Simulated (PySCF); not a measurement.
HF: geometry relaxation

- system: HF
- method: RKS PBE0-D4/def2-TZVP, density fitting (PySCF 2.14.0)

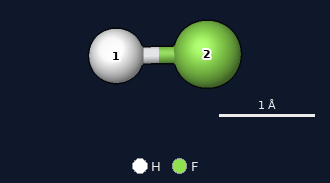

*The structure as given in the input (ball-and-stick view, seen at a tilt; atoms are numbered from 1 in the order of the input).*

Bond lengths as drawn: F–H 0.96 Å.

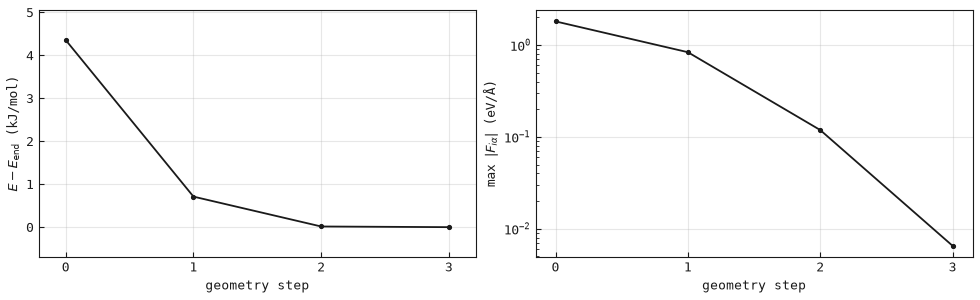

*Progress of the relaxation, step by step (the first geometry is step 0 here and step 1 in the log).*

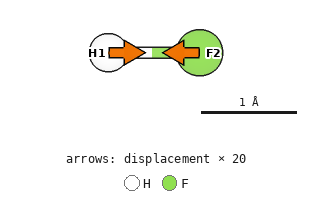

*The starting structure with the displacements as orange arrows, magnified 20 times (ball-and-stick view, seen at a tilt). The two geometries are laid on each other by the best rigid fit.*

Over 3 geometry steps the energy falls by 4.35 kJ/mol. The largest force component goes from 1.8 to 0.0065 eV/Å. The largest moves after the best rigid fit, 0.020 Å, are those of H1 and F2. By element the largest moves are F 0.020 Å, H 0.020 Å. Among the contacts that change: H1–F2 0.960 → 0.920 Å. (Atoms are counted from 1 in the order of the input.)

The input that produced these results follows, with the program's output.

**Input**
```python
import json, numpy as np
from pyscf import gto, scf, dft, mp, cc
EV, BOHR = 27.211386245988, 0.529177210903
mol = gto.M(atom="""
H -0.923468 -0.441676 -1.608134
F -1.363714 -1.260139 -1.850720
""", basis="def2-tzvp", charge=0, spin=0, max_memory=8670, verbose=0)
def mean_field(mol, dm=None):
    mf = dft.RKS(mol, xc="pbe0").density_fit()
    mf.conv_tol = 1e-9; mf.grids.level = 4
    mf.kernel(dm0=dm)
    if not mf.converged: mf = mf.newton().run(mf.mo_coeff, mf.mo_occ)
    assert mf.converged
    return mf
def d4(mol):
    from pyscf.dispersion.dftd4 import DFTD4Dispersion
    real = gto.M(atom=[(mol.atom_pure_symbol(i), mol.atom_coord(i)) for i in range(2)], unit='B', charge=mol.charge, spin=None, basis='def2-svp', verbose=0)
    r = DFTD4Dispersion(real, xc="pbe0", atm=True).get_dispersion(grad=True); return r["energy"], r["gradient"]
def energy_and_gradient(mol, dm=None):
    mf = mean_field(mol, dm); e, g = d4(mol)
    return mf, (mf.e_tot + e) * EV, (mf.nuc_grad_method().kernel()[:2] + g) * EV / BOHR
out = {}
# rational-function steps on a BFGS-updated Hessian; the first Hessian (eV/A^2) comes from GFN2-xTB
H = np.load("h0.npy"); x = mol.atom_coords(unit="A").ravel(); dm = old = None; trust = 0.2; steps = []
for it in range(90):
    mol.set_geom_(x.reshape(-1, 3), unit="A"); mf, e, g = energy_and_gradient(mol, dm); g = g.ravel(); dm = mf.make_rdm1()
    print(f"relax step {it + 1}: E = {e:.6f} eV, largest force component {abs(g).max():.4f} eV/A", flush=True); steps.append([e, x.reshape(-1, 3).tolist(), (-g).reshape(-1, 3).tolist()])
    if abs(g).max() < 0.008: out['converged'] = True; break
    if old is not None:
        s, z = x - old[0], g - old[1]
        if s @ z > 1e-8: H = H + np.outer(z, z) / (s @ z) - np.outer(H @ s, H @ s) / (s @ H @ s)
        trust = max(0.03, trust / 2) if e > old[2] + 1e-4 else min(0.35, trust * 1.3)
    w, V = np.linalg.eigh(H); w = np.maximum(abs(w), 0.08); f = V.T @ g; M = np.diag(np.append(w, 0.0)); M[-1, :-1] = M[:-1, -1] = f
    dx = V @ (-f / (w - np.linalg.eigvalsh(M)[0])); big = np.linalg.norm(dx.reshape(-1, 3), axis=1).max(); dx *= min(1, trust / big)
    old = (x, g, e); x = x + dx
out.update(energy=e, forces=steps[-1][2], positions=steps[-1][1], steps=steps)
out['s2'] = mf.spin_square()[0]; out['nelec'] = mol.nelec
print(f"Total energy {out['energy']:.6f} eV, <S^2> {out['s2']:.4f}")
json.dump(out, open("out.json", "w"), default=float)
```

Run as:
```bash
OMP_NUM_THREADS=4 python run.py
```

**Log**
```
relax step 1: E = -2731.758726 eV, largest force component 1.8116 eV/A
relax step 2: E = -2731.796494 eV, largest force component 0.8366 eV/A
relax step 3: E = -2731.803701 eV, largest force component 0.1187 eV/A
relax step 4: E = -2731.803862 eV, largest force component 0.0065 eV/A
Total energy -2731.803862 eV, <S^2> 0.0000
```

**Trajectory as extended XYZ (Å, eV, eV/Å), 4 frames, from step=1 to step=4**
```
2
Properties=species:S:1:pos:R:3:forces:R:3 step=1 energy=-2731.75873
H    -0.9235   -0.4417   -1.6081   -0.9744  -1.8116  -0.5369
F    -1.3637   -1.2601   -1.8507    0.9744   1.8116   0.5371
2
Properties=species:S:1:pos:R:3:forces:R:3 step=2 energy=-2731.79649
H    -0.9363   -0.4654   -1.6147    0.4500   0.8366   0.2479
F    -1.3510   -1.2363   -1.8431   -0.4500  -0.8365  -0.2477
2
Properties=species:S:1:pos:R:3:forces:R:3 step=3 energy=-2731.80370
H    -0.9322   -0.4577   -1.6117   -0.0639  -0.1187  -0.0352
F    -1.3550   -1.2437   -1.8445    0.0638   0.1187   0.0353
2
Properties=species:S:1:pos:R:3:forces:R:3 step=4 energy=-2731.80386
H    -0.9328   -0.4585   -1.6112   -0.0035  -0.0065  -0.0019
F    -1.3546   -1.2426   -1.8434    0.0035   0.0065   0.0021
```

**Results in brief**

```tsv
quantity	value
outcome	converged
total energy	−2731.8039 eV
largest force (length of the vector) at the end	0.008 eV/Å
hardware	4 threads of AMD EPYC, 149 GiB of memory available, shared host
wall time	1.7 s (CPU time 4.5 s)
peak memory	0.32 GiB
```
